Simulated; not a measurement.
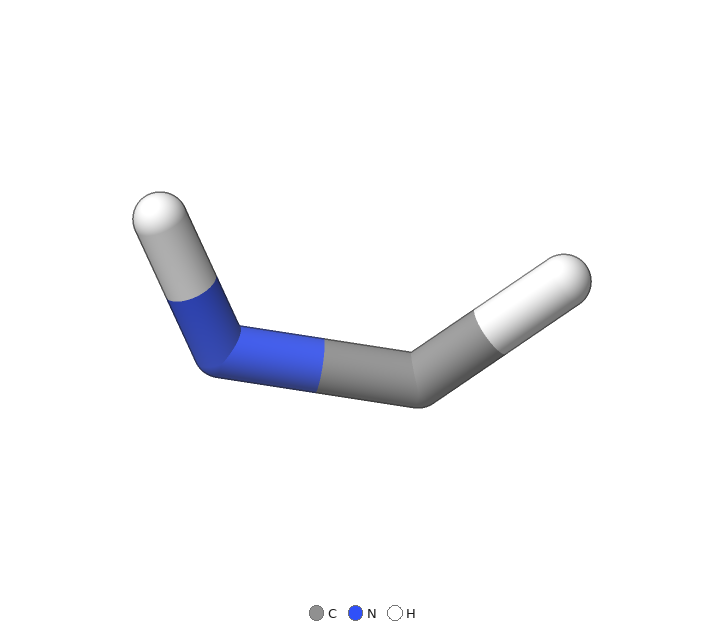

The picture comes from a calculation with the program.

A stick model of a molecule.

Charge 0, doublet. Geometry: atoms displaced at random (about 0.02 Å) from a stationary point of PBE0-D4.

Q: Give the formula.

A: CH₂N, 4 atoms: 1 carbon, 2 hydrogen and 1 nitrogen.

Q: What is its SMILES?

A: [H]/[C]=N\[H]

Q: Count the bonded pairs by element.

A: 1 C–N, 1 C–H, 1 N–H.

The PBE-D4/def2-TZVPP run behind this (4 atoms in its input) took 0.7 s on 2 threads (processor not recorded). The program was a development build.
